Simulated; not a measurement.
# The perfect W wire along [110], 11 atoms a period

Wanted: the relaxed geometry and the bands of the W wire along [110], 11 atoms a period.

Method: DFT PBE, plane waves, PAW; relaxation of a wire's period, in the first sound run; inputs show where later runs differ.

## (1) Set-up

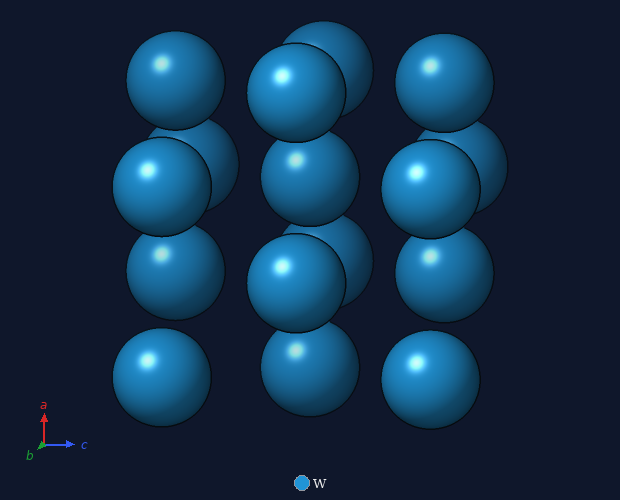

The starting structure, seen from the side, with the c axis across the page (tungsten blue). Some periodic images of atoms are drawn too.

The cell holds 11 atoms: 11 W. Cell: a = 11.555 Å, b = 11.283 Å, c = 4.483 Å, α = 90.0°, β = 90.0°, γ = 90.0°. Vacuum lies along a and b. The structure's axis is c.

Coordinates:

```cif
data_structure
_symmetry_space_group_name_H-M 'P 1'
_symmetry_Int_Tables_number 1
_cell_length_a 11.5550
_cell_length_b 11.2830
_cell_length_c 4.4831
_cell_angle_alpha 90.000
_cell_angle_beta 90.000
_cell_angle_gamma 90.000
_cell_volume 584.48
loop_
_atom_site_label
_atom_site_type_symbol
_atom_site_fract_x
_atom_site_fract_y
_atom_site_fract_z
_atom_site_occupancy
W1 W 0.29424 0.69867 0.00000 1
W2 W 0.43141 0.50000 0.00000 1
W3 W 0.56859 0.69867 0.00000 1
W4 W 0.70576 0.50000 0.00000 1
W5 W 0.29424 0.50000 0.50000 1
W6 W 0.43141 0.30134 0.50000 1
W7 W 0.43141 0.69867 0.50000 1
W8 W 0.56859 0.50000 0.50000 1
W9 W 0.70576 0.30134 0.50000 1
W10 W 0.70576 0.69867 0.50000 1
W11 W 0.56859 0.30134 0.00000 1
```

## (2) Relaxation of atoms and period

Band widths follow the bond lengths, so the wire is relaxed first. The atoms and the third cell vector are free; the box across stays fixed as vacuum. A Fermi-Dirac smearing is set since the result may be a metal. The pressure printed is a third of the stress's trace over the whole box, vacuum included; only the stress along the axis is relaxed.

The input, input.yaml:

```yaml
crystal:
  lattice:
    - [11.555, 0.0, 0.0]
    - [0.0, 11.283, 0.0]
    - [0.0, 0.0, 4.4830569927]
  atoms:
    - { symbol: W, position: [0.294244916, 0.698666755, 0.0] }
    - { symbol: W, position: [0.431414972, 0.500002526, 0.0] }
    - { symbol: W, position: [0.568585028, 0.698666755, 0.0] }
    - { symbol: W, position: [0.705755084, 0.500002526, 0.0] }
    - { symbol: W, position: [0.294244916, 0.500002526, 0.5] }
    - { symbol: W, position: [0.431414972, 0.301338297, 0.5] }
    - { symbol: W, position: [0.431414972, 0.698666755, 0.5] }
    - { symbol: W, position: [0.568585028, 0.500002526, 0.5] }
    - { symbol: W, position: [0.705755084, 0.301338297, 0.5] }
    - { symbol: W, position: [0.705755084, 0.698666755, 0.5] }
    - { symbol: W, position: [0.568585028, 0.301338297, 0.0] }
kpoints:
  mp_grid: { grid: [1, 1, 18] }
scf:
  occupations: { method: fermi_dirac, width: 0.05 }
hamiltonian:
  xc: pbe
relax:
  cell: { fix: [a, b, alpha, beta, gamma] }
  max_steps: 60
```

Command:

```bash
> dft run input.yaml --threads 8 --pin off --max-ram 16384MiB --backend cpu --events-out ev --progress --plain --runs-dir out
```

Numbers of over 12 decimals in the logs are rounded to 6 here.

What it wrote:

```text
Engine: dft, aarch64-unknown-linux-gnu
Pseudopotentials: kind: paw
Pseudopotential: W, paw, valence charge 14, recommended cutoff 420 eV (normal), W.paw
Functional definition: PBE
  parameter kappa = 0.804
  parameter beta = 0.066725
  exchange = pbe_x(kappa = kappa, mu = beta*pi^2/3)
  correlation = pbe_c(beta = beta)
Crystal: 11 atoms, lattice volume = 584.479 Å³
Basis set: ecut = 420 eV, 11445 PW (Γ), exchange–correlation on 160×160×60 points (8 copies of the dense FFT grid, shifted against one another)
Bands: 93, of which v1, the nominal top of the filled ones, is band 77 counted from 1 (76 counted from 0)
Symmetry: 2 space group operations
Space group: Pm (ITA 6), of the structure as read, at distance tolerance 8.4e-5 Å
k-points: 10 of 18
Non-local potential: W, projectors of the file, l = 0: 3, l = 1: 2, l = 2: 2, l = 3: 1
PAW form: soft (Blöchl's): semilocal exchange-correlation on the pseudo side does not see the compensation charge
PAW one-centre angular grid: W, 590 points (default); XC on 64 Gauss nodes
Initial density: superposition of atomic densities (neutral atoms: chi_scale 0, normalization atom), corrected by the library's trained network
Initial wavefunctions: pseudopotential atomic-orbital guess
Functional: x = pbe(κ = 0.804, μ = 0.219515), c = pbe(β = 0.066725)
SCF iter   1: F=—  HF=-114207.098956 eV  |F-HF|=—  |Δ(HF+E_count)|=         —  Δρ=9.51e-3  dr2=2.96e0  ethr=1.77e-3  ⟨swp⟩=9.6  Hψ=4224  notcnv=0
preconditioner: auto → LDOS  [metal: Δε(μ)=0.045 eV  Ē_g=3.375 eV  σ=0.050 eV  W_gap=0.21  n_scr=104 (ndim 8)  ℏωp=12.5 eV  f_vac=0.485  D(μ)=14.18/eV (n_scr^D=94)  β→1.0]
SCF iter   2: F=—  HF=-114207.029388 eV  |F-HF|=—  |Δ(HF+E_count)|=   6.96e-2  Δρ=6.36e-3  dr2=9.42e-1  ethr=1.77e-3  ⟨swp⟩=3.2  Hψ=1406  notcnv=0  defer=1
SCF iter   3: F=—  HF=-114206.965237 eV  |F-HF|=—  |Δ(HF+E_count)|=   6.42e-2  Δρ=1.88e-3  dr2=1.04e-1  ethr=6.11e-4  ⟨swp⟩=2.2  Hψ=1411  notcnv=0  defer=1
SCF iter   4: F=—  HF=-114206.960100 eV  |F-HF|=—  |Δ(HF+E_count)|=   5.14e-3  Δρ=5.19e-4  dr2=7.94e-3  ethr=6.74e-5  ⟨swp⟩=2.0  Hψ=1273  notcnv=0  defer=1
SCF iter   5: F=—  HF=-114206.959823 eV  |F-HF|=—  |Δ(HF+E_count)|=   2.78e-4  Δρ=2.00e-4  dr2=6.78e-4  ethr=5.16e-6  ⟨swp⟩=2.0  Hψ=1262  notcnv=0  defer=1
SCF iter   6: F=—  HF=-114206.959836 eV  |F-HF|=—  |Δ(HF+E_count)|=   1.36e-5  Δρ=9.12e-5  dr2=1.65e-4  ethr=4.40e-7  ⟨swp⟩=2.3  Hψ=1285  notcnv=0  defer=1
SCF iter   7: F=—  HF=-114206.959838 eV  |F-HF|=—  |Δ(HF+E_count)|=   1.51e-6  Δρ=2.98e-5  dr2=1.45e-5  ethr=1.07e-7  ⟨swp⟩=2.0  Hψ=1269  notcnv=0  defer=1
SCF iter   8: F=—  HF=-114206.959425 eV  |F-HF|=—  |Δ(HF+E_count)|=   4.13e-4  Δρ=1.27e-5  dr2=2.06e-6  ethr=9.44e-9  ⟨swp⟩=2.5  Hψ=1289  notcnv=0  defer=1
SCF iter   9: F=—  HF=-114206.959425 eV  |F-HF|=—  |Δ(HF+E_count)|=   7.36e-7  Δρ=5.16e-6  dr2=3.17e-7  ethr=1.34e-9  ⟨swp⟩=2.6  Hψ=1282  notcnv=0  defer=1
SCF iter  10: F=-114206.959426 eV  HF=-114206.959426 eV  |F-HF|=3.52e-9  |Δ(HF+E_count)|=   1.34e-7  Δρ=1.67e-6  dr2=3.51e-8  ethr=6.49e-11  ⟨swp⟩=5.9  Hψ=3223  notcnv=0
SCF 1 converged in 10 iterations: F = -114206.959426 eV  dr2 = 3.51e-8
  greatest PAW one-centre occupation: 1.000 electrons in one spin orbital (limit 2), on the W atom at site 10 (counted from 0), in its partial waves of l = 0
relax step   1: F+E_penalty+E_count = -114206.95942555 eV  Δ(F+E_penalty+E_count) = +0.000e0 eV  max|allowed force component| = 2.995e0 eV/Å  Δτ_max = 0.0000 Å  P = -8.610 GPa  Ω = 584.479 Å³  fix = [a, b, alpha, beta, gamma]  reactions: a -7.744, b -7.953 GPa; gamma -0.212 GPa/rad  (10 SCF iters, dr2 threshold 1.00e-7 eV, accepted)
Crystal: 11 atoms, lattice volume = 567.447 Å³
Basis set: ecut = 420 eV, 11105 PW (Γ), exchange–correlation on 160×160×60 points (8 copies of the dense FFT grid, shifted against one another)
Initial density: handed on by an earlier stage of this run
Initial wavefunctions: those handed on with the density
SCF iter   1: F=—  HF=-114210.333558 eV  |F-HF|=—  |Δ(HF+E_count)|=         —  Δρ=1.84e-2  dr2=5.42e0  ethr=3.10e-3  ⟨swp⟩=11.6  Hψ=4742  notcnv=0  defer=1
preconditioner: auto → LDOS  [metal: Δε(μ)=0.009 eV  Ē_g=3.985 eV  σ=0.050 eV  W_gap=0.04  n_scr=100 (ndim 8)  ℏωp=12.7 eV  f_vac=0.517  D(μ)=10.86/eV (n_scr^D=62)  β→1.0]
SCF iter   2: F=—  HF=-114210.404499 eV  |F-HF|=—  |Δ(HF+E_count)|=   7.09e-2  Δρ=1.45e-2  dr2=6.89e0  ethr=3.10e-3  ⟨swp⟩=3.6  Hψ=1668  notcnv=0  defer=15
SCF iter   3: F=—  HF=-114209.780092 eV  |F-HF|=—  |Δ(HF+E_count)|=   6.24e-1  Δρ=2.68e-3  dr2=1.52e-1  ethr=3.10e-3  ⟨swp⟩=3.0  Hψ=1447  notcnv=0  defer=15
SCF iter   4: F=—  HF=-114209.770058 eV  |F-HF|=—  |Δ(HF+E_count)|=   1.00e-2  Δρ=1.12e-3  dr2=1.96e-2  ethr=9.84e-5  ⟨swp⟩=2.7  Hψ=1552  notcnv=0  defer=15
SCF iter   5: F=—  HF=-114209.768755 eV  |F-HF|=—  |Δ(HF+E_count)|=   1.30e-3  Δρ=4.43e-4  dr2=3.11e-3  ethr=1.27e-5  ⟨swp⟩=2.0  Hψ=1247  notcnv=0  defer=15
SCF iter   6: F=—  HF=-114209.768862 eV  |F-HF|=—  |Δ(HF+E_count)|=   1.08e-4  Δρ=1.81e-4  dr2=4.21e-4  ethr=2.02e-6  ⟨swp⟩=2.5  Hψ=1249  notcnv=0  defer=15
SCF iter   7: F=—  HF=-114209.768376 eV  |F-HF|=—  |Δ(HF+E_count)|=   4.86e-4  Δρ=7.04e-5  dr2=6.19e-5  ethr=2.73e-7  ⟨swp⟩=2.2  Hψ=1391  notcnv=0  defer=15
SCF iter   8: F=—  HF=-114209.768398 eV  |F-HF|=—  |Δ(HF+E_count)|=   2.20e-5  Δρ=3.11e-5  dr2=1.49e-5  ethr=4.02e-8  ⟨swp⟩=2.2  Hψ=1377  notcnv=0  defer=15
SCF iter   9: F=—  HF=-114209.768400 eV  |F-HF|=—  |Δ(HF+E_count)|=   1.89e-6  Δρ=9.86e-6  dr2=1.21e-6  ethr=9.65e-9  ⟨swp⟩=2.0  Hψ=1236  notcnv=0  defer=15
SCF iter  10: F=-114209.768400 eV  HF=-114209.768400 eV  |F-HF|=9.17e-8  |Δ(HF+E_count)|=   3.89e-7  Δρ=4.40e-6  dr2=2.39e-7  ethr=7.14e-10  ⟨swp⟩=5.3  Hψ=3142  notcnv=0
SCF 2 converged in 10 iterations: F = -114209.768400 eV  dr2 = 2.39e-7
relax step   2: F+E_penalty+E_count = -114209.76840026 eV  Δ(F+E_penalty+E_count) = -2.809e0 eV  max|allowed force component| = 7.618e-1 eV/Å  Δτ_max = 0.1949 Å  P = -0.589 GPa  Ω = 567.447 Å³  energy of the carried Pulay correction = +1.851e-3 eV  fix = [a, b, alpha, beta, gamma]  reactions: a -0.198, b -0.475 GPa; gamma +0.115 GPa/rad  (10 SCF iters, dr2 threshold 1.10e-6 eV, accepted)
Crystal: 11 atoms, lattice volume = 558.988 Å³
Basis set: ecut = 420 eV, 10933 PW (Γ), exchange–correlation on 160×160×60 points (8 copies of the dense FFT grid, shifted against one another)
iter 1 solved again at ethr=5.84e-4 eV; its pass at ethr=3.10e-3 eV (dr2=8.99e-1 eV) is discarded
SCF iter   1: F=—  HF=-114210.104989 eV  |F-HF|=—  |Δ(HF+E_count)|=         —  Δρ=1.20e-2  dr2=9.29e-1  ethr=5.84e-4  ⟨swp⟩=2.0  Hψ=5681  notcnv=0
[...]
relax step  37: F+E_penalty+E_count = -114211.55168789 eV  Δ(F+E_penalty+E_count) = -2.538e-4 eV  max|allowed force component| = 2.554e-2 eV/Å  Δτ_max = 0.0162 Å  P = -0.435 GPa  Ω = 569.940 Å³  energy of the carried Pulay correction = +1.577e-3 eV  fix = [a, b, alpha, beta, gamma]  reactions: a -0.005, b -1.310 GPa; gamma -0.005 GPa/rad  (9 SCF iters, dr2 threshold 7.25e-8 eV, accepted)
relax step  38: F+E_penalty+E_count = -114211.55186791 eV  Δ(F+E_penalty+E_count) = -1.800e-4 eV  max|allowed force component| = 2.044e-2 eV/Å  Δτ_max = 0.0198 Å  P = -0.428 GPa  Ω = 570.062 Å³  energy of the carried Pulay correction = +1.563e-3 eV  fix = [a, b, alpha, beta, gamma]  reactions: a +0.003, b -1.292 GPa; gamma +0.002 GPa/rad  (10 SCF iters, dr2 threshold 4.08e-8 eV, accepted)
relax step  39: F+E_penalty+E_count = -114211.55207339 eV  Δ(F+E_penalty+E_count) = -2.055e-4 eV  max|allowed force component| = 1.477e-2 eV/Å  Δτ_max = 0.0328 Å  P = -0.431 GPa  Ω = 570.216 Å³  energy of the carried Pulay correction = +1.546e-3 eV  fix = [a, b, alpha, beta, gamma]  reactions: a -0.005, b -1.275 GPa; gamma +0.005 GPa/rad  (11 SCF iters, dr2 threshold 2.61e-8 eV, accepted)
relax step  40: F+E_penalty+E_count = -114211.55213705 eV  Δ(F+E_penalty+E_count) = -6.366e-5 eV  max|allowed force component| = 9.399e-3 eV/Å  Δτ_max = 0.0152 Å  P = -0.423 GPa  Ω = 570.224 Å³  energy of the carried Pulay correction = +1.545e-3 eV  fix = [a, b, alpha, beta, gamma]  reactions: a -0.003, b -1.256 GPa; gamma +0.001 GPa/rad  (10 SCF iters, dr2 threshold 1.36e-8 eV, accepted)
relax step  41: F+E_penalty+E_count = -114211.55214022 eV  Δ(F+E_penalty+E_count) = -3.166e-6 eV  max|allowed force component| = 1.506e-2 eV/Å  Δτ_max = 0.0110 Å  P = -0.428 GPa  Ω = 570.201 Å³  energy of the carried Pulay correction = +1.548e-3 eV  fix = [a, b, alpha, beta, gamma]  reactions: a -0.011, b -1.269 GPa; gamma -0.004 GPa/rad  (13 SCF iters, accepted)
relax step  42: F+E_penalty+E_count = -114211.55216342 eV  Δ(F+E_penalty+E_count) = -2.320e-5 eV  max|allowed force component| = 3.004e-3 eV/Å  Δτ_max = 0.0044 Å  P = -0.425 GPa  Ω = 570.188 Å³  energy of the carried Pulay correction = +1.549e-3 eV  fix = [a, b, alpha, beta, gamma]  reactions: a -0.007, b -1.265 GPa; gamma -0.006 GPa/rad  (8 SCF iters, dr2 threshold 1.42e-8 eV, accepted)
Initial wavefunctions: pseudopotential atomic-orbital guess (no wavefunctions were taken with the density)
iter 1 solved again at ethr=1.74e-6 eV; its pass at ethr=3.10e-3 eV (dr2=2.68e-3 eV) is discarded
SCF iter   1: F=—  HF=-114211.551090 eV  |F-HF|=—  |Δ(HF+E_count)|=         —  Δρ=4.44e-5  dr2=1.60e-6  ethr=1.74e-6  ⟨swp⟩=4.3  Hψ=6852  notcnv=0
eigensolver tolerance schedule: the retry pair's looser diagonalisation over-reported the residual by 1679.79 of it (diagonalisation noise at 16.92 of the residual, at the tolerance the schedule requests for it); recorded, not acted on — ethr = c·dr2/N_el stays at c = 1.0e-1
preconditioner: auto → LDOS  [insulator: Δε(μ)=0.112 eV  Ē_g=3.921 eV  σ=0.050 eV  W_gap=0.50  n_scr=100 (ndim 8)  ℏωp=12.6 eV  f_vac=0.501  D(μ)=6.15/eV (n_scr^D=20)  ε∞_Penn≈11.4  β→1.0]
SCF iter   2: F=—  HF=-114211.550495 eV  |F-HF|=—  |Δ(HF+E_count)|=   5.95e-4  Δρ=6.40e-6  dr2=4.62e-7  ethr=1.04e-9  ⟨swp⟩=3.7  Hψ=2329  notcnv=0
SCF iter   3: F=—  HF=-114211.550495 eV  |F-HF|=—  |Δ(HF+E_count)|=   2.81e-8  Δρ=4.61e-6  dr2=5.96e-7  ethr=3.00e-10  ⟨swp⟩=2.2  Hψ=1743  notcnv=0
SCF iter   4: F=—  HF=-114211.550495 eV  |F-HF|=—  |Δ(HF+E_count)|=   6.65e-8  Δρ=1.94e-6  dr2=5.60e-8  ethr=3.00e-10  ⟨swp⟩=2.0  Hψ=1213  notcnv=0
SCF iter   5: F=—  HF=-114211.550495 eV  |F-HF|=—  |Δ(HF+E_count)|=   1.42e-8  Δρ=5.67e-7  dr2=5.36e-9  ethr=3.64e-11  ⟨swp⟩=2.7  Hψ=1721  notcnv=0
SCF iter   6: F=—  HF=-114211.550495 eV  |F-HF|=—  |Δ(HF+E_count)|=  8.59e-10  Δρ=1.62e-7  dr2=2.66e-10  ethr=3.48e-12  ⟨swp⟩=2.1  Hψ=1314  notcnv=0
SCF iter   7: F=-114211.550495 eV  HF=-114211.550495 eV  |F-HF|=4.37e-11  |Δ(HF+E_count)|=  1.46e-11  Δρ=7.21e-8  dr2=9.91e-11  ethr=1.00e-12  ⟨swp⟩=5.9  Hψ=3627  notcnv=0
SCF 43 converged in 7 iterations: F = -114211.550495 eV  dr2 = 9.91e-11
relax step  43: F+E_penalty+E_count = -114211.55049529 eV  Δ(F+E_penalty+E_count) = +1.668e-3 eV  max|allowed force component| = 2.919e-3 eV/Å  Δτ_max = 0.0000 Å  P = -0.423 GPa  Ω = 570.188 Å³  fix = [a, b, alpha, beta, gamma]  reactions: a -0.004, b -1.262 GPa; gamma -0.006 GPa/rad  stress off target by 2.71e-3 GPa on what of the cell is left free  SCF on the basis re-selected at this cell (its energy is not comparable with the rows above)  (7 SCF iters)
basis re-selected at this cell: Δ(F+E_penalty+E_count) = +1.668e-3 eV, ΔP = +0.002 GPa vs the last step (what re-selecting the basis moved, of the pressure what is left beyond the Pulay correction that the steps carried, after the strain that the cell walked since its last selection, with what the two solves' SCF thresholds leave and, on support functions, any second-order correction that the steps lacked; it is no m [...]
SCF converged after 7 iterations
Free energy (F): -114211.550495 eV
Harris-Foulkes:  -114211.550495 eV  (|F-HF|=4.37e-11)
Internal energy: -114211.496990 eV  (E = F + TS)
E sigma→0 (E₀):  -114211.523743 eV
Entropy (-TS):   -0.053505 eV (-4.864 meV/atom)
Fermi energy:    4.241903 eV
--- Per-component energies (eV) ---
  E_band       = -3655.863817
  E_kinetic    = 4925.395769
  E_local      = -52939.086557  (includes V_loc(G=0)·N_el)
  E_nonlocal   = 36.821497
  E_hartree    = 24147.198478
  E_xc         = -2912.113972
  E_vxc        = -2594.744419  (∫ρ·V_xc dr)
  E_paw        = -94192.461149  (= ΣΔE_a)
  E_vpaw       = -1378.647081  (= ΣTr[D̂ρ^β])
  E_aug_tail   = -0.000648  (compensation charges beyond the density's cutoff)
  E_ewald      = 6722.749593
  E_smearing   = -0.053505  (= −TS)
  E_closure    = -0.000000  (closes the sum)
  Σ components = -114211.550495   (vs F -114211.550495, Δ=0.00e0)
--- Forces (eV/Å), atoms counted from 1 ---
  atom   1  W     -0.00205150     0.00135375    -0.00000000
  atom   2  W      0.00017885    -0.00141950     0.00000000
  atom   3  W      0.00122613    -0.00054588     0.00000000
  atom   4  W     -0.00054557     0.00022180    -0.00000000
  atom   5  W      0.00131215     0.00078903     0.00000000
  atom   6  W      0.00017118    -0.00000740     0.00000000
  atom   7  W     -0.00291928     0.00038134    -0.00000000
  atom   8  W     -0.00048267     0.00070056    -0.00000000
  atom   9  W     -0.00018573     0.00040057    -0.00000000
  atom  10  W      0.00260156    -0.00239602     0.00000000
  atom  11  W      0.00069060     0.00053019     0.00000000
  max |Σ_I F_I| component: 8.44e-6 eV/Å
--- Stress (GPa, compression-positive) ---
       -0.004361       0.006051      -0.000000
        0.006051      -1.262112       0.000000
       -0.000000       0.000000      -0.002712
  P = ⅓ Tr σ = -0.4231 GPa (-4.231 kbar)
--- Relaxed structure (42 steps of the walk, 37 accepted, 1 SCFs on fresh bases) ---
  F+E_penalty+E_count = -114211.55049529 eV   max|allowed force component| = 2.919e-3 eV/Å   (the final SCF, on the basis selected at the relaxed cell)
  cell:  # Å, volume = 570.1880 Å³
    - [11.555, 0, 0]
    - [0, 11.283, 0]
    - [0, 0, 4.373443]
  atoms:
    - { symbol: W, position: [0.408914, 0.756617, 0] }
    - { symbol: W, position: [0.438095, 0.482824, 0.0] }
    - { symbol: W, position: [0.597649, 0.660367, 0] }
    - { symbol: W, position: [0.637736, 0.350516, 0.0] }
    - { symbol: W, position: [0.414413, 0.622326, 0.5] }
    - { symbol: W, position: [0.378006, 0.359245, 0.5] }
    - { symbol: W, position: [0.528084, 0.818659, 0.5] }
    - { symbol: W, position: [0.592751, 0.477987, 0.5] }
    - { symbol: W, position: [0.567314, 0.241670, 0.5] }
    - { symbol: W, position: [0.700568, 0.684845, 0.5] }
    - { symbol: W, position: [0.442225, 0.243635, 0] }
```

Wall time 5.4 min (8 threads of Arm Neoverse V2, shared host); peak memory 2.1 GiB.

Step by step (22 of 43):

```csv
step,energy less that of the first step (eV),largest force component (eV/Å),pressure (GPa),volume (Å³)
1,0.0000,2.9950,-8.61,584.48
3,-3.0289,1.3067,0.29,558.99
5,-3.4586,1.2093,0.82,556.34
7,-3.6198,0.2294,-0.11,559.31
9,-3.7587,0.6053,-0.05,567.01
11,-3.9317,0.4639,-0.17,572.75
13,-3.8271,1.8096,0.26,584.53
15,-4.1813,0.4023,0.12,578.92
17,-4.3781,0.3204,-0.35,581.71
19,-4.3232,1.3187,-0.25,579.93
21,-4.4202,0.2123,-0.22,577.36
23,-4.4412,0.0715,-0.12,573.61
25,-4.4586,0.1379,-0.32,569.52
27,-4.4951,0.3636,-0.80,569.13
29,-4.5293,0.3090,0.13,571.71
31,-4.4699,1.0038,-0.09,571.64
33,-4.5857,0.1018,-0.46,569.95
35,-4.5914,0.0427,-0.44,569.47
37,-4.5923,0.0255,-0.43,569.94
39,-4.5926,0.0148,-0.43,570.22
41,-4.5927,0.0151,-0.43,570.20
43*,-4.5911,0.0029,-0.42,570.19
```

Relaxation steps marked * repeat the geometry before them on a plane-wave basis chosen anew for their cell, so energy and pressure can jump there. Other such steps can lie between the rows shown. Relaxation steps 6, 13, 19, 22, 31 were tried and not accepted.

Forces are held to the 2 operations that the run works with; a distortion that breaks them can't arise in this run.

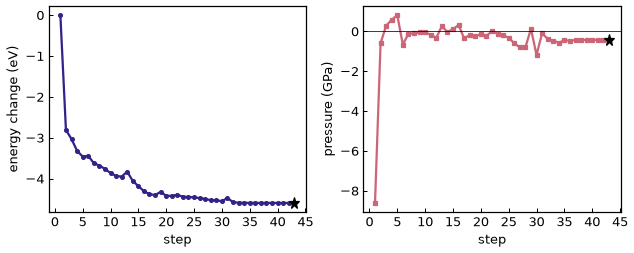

Energy and pressure along the relaxation. Stars mark steps on a basis chosen anew.

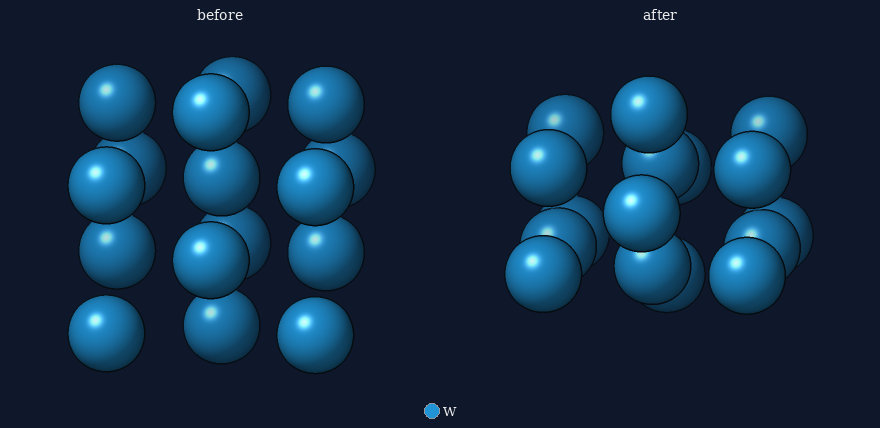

Before and after, at one scale.

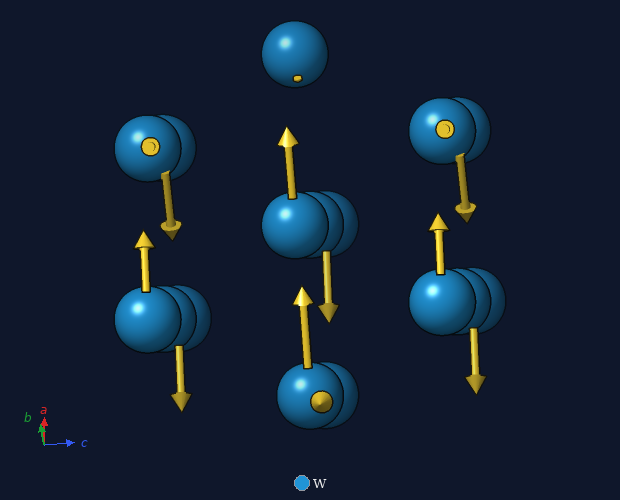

Displacements in the relaxation, scaled, measured against the changing cell; the longest in the cell stands for 1.96 Å. Some periodic images of atoms are drawn too.

```csv
cell as run,before,after,change
c (Å),4.483,4.373,-2.4 %
```

The atoms that moved most (Å, along periodic axes as changes of fractional coordinates times the final cell, across vacuum about the mean position):

```csv
atom,dx,dy,dz,length
W5,1.389,1.380,0.000,1.958
W4,-0.786,-1.687,0.000,1.861
W7,1.117,1.354,0.000,1.755
W9,-1.600,-0.673,0.000,1.736
W11,-1.460,-0.651,0.000,1.599
W1,1.325,0.654,0.000,1.478
W6,-0.617,0.653,0.000,0.899
W3,0.336,-0.432,0.000,0.547
```

Numbers from this step:

```
energy at zero smearing    : -114211.5237 eV
cell length along the wire : 4.373 Å
```

The cell's length comes to 4.373 Å with spin left out. 7 contacts a cell pass between under 1.1 and over 1.27 times the sum of covalent radii, so the wire has rearranged from the shape that names it.

(Part 1 of 3 ends here.)

[Logs are printed without paths, hosts, clocks, repeated set-up lines and the standing remarks that a program may print on its own settings, such as how far it seeks lower states.]

[Hosts, paths, dates, database ids (printed as entryN), source tags and the programs' standing remarks are cut or masked in the printed files.]
